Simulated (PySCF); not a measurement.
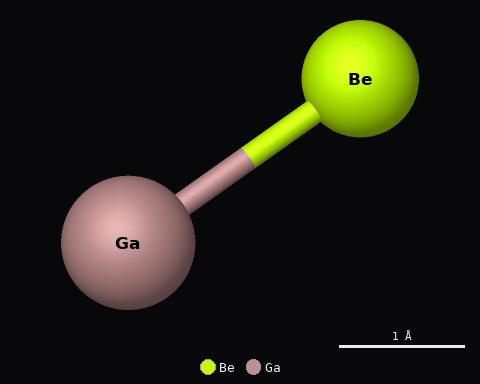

A diatomic species, drawn at its CCSD(T)/def2-SVPD (UHF) bond length. Charge −1, triplet. Singly occupied orbitals: π↑↑. Program: PySCF 2.14.0; Be def2-SVPD, Ga def2-SVPD; non-relativistic.

Give the equilibrium distance, the harmonic wavenumber and the dissociation energy to ground-configuration atoms with CCSD(T)/def2-SVPD (UHF); CCSD/def2-SVPD (UHF); MN15/def2-SVPD (UKS); MP2/def2-SVPD (UHF); PBE/def2-SVPD (UKS); PBE0/def2-SVPD (UKS); PW91/def2-SVPD (UKS); revPBE/def2-SVPD (UKS).

The species is BeGa(-).

```json
{"level": "CCSD(T)/def2-SVPD (UHF)", "r_e (Å)": "2.310", "ω_e (cm⁻¹)": "403", "D_e (eV)": "1.32"}
{"level": "CCSD/def2-SVPD (UHF)", "r_e (Å)": "2.327", "ω_e (cm⁻¹)": "383", "D_e (eV)": "1.15"}
{"level": "MN15/def2-SVPD (UKS)", "r_e (Å)": "2.258", "ω_e (cm⁻¹)": "422", "D_e (eV)": "1.99"}
{"level": "MP2/def2-SVPD (UHF)", "r_e (Å)": "2.280", "ω_e (cm⁻¹)": "449", "D_e (eV)": "1.50"}
{"level": "PBE/def2-SVPD (UKS)", "r_e (Å)": "2.273", "ω_e (cm⁻¹)": "427", "D_e (eV)": "2.16"}
{"level": "PBE0/def2-SVPD (UKS)", "r_e (Å)": "2.269", "ω_e (cm⁻¹)": "426", "D_e (eV)": "1.92"}
{"level": "PW91/def2-SVPD (UKS)", "r_e (Å)": "2.269", "ω_e (cm⁻¹)": "428", "D_e (eV)": "2.17"}
{"level": "revPBE/def2-SVPD (UKS)", "r_e (Å)": "2.291", "ω_e (cm⁻¹)": "416", "D_e (eV)": "2.00"}
```
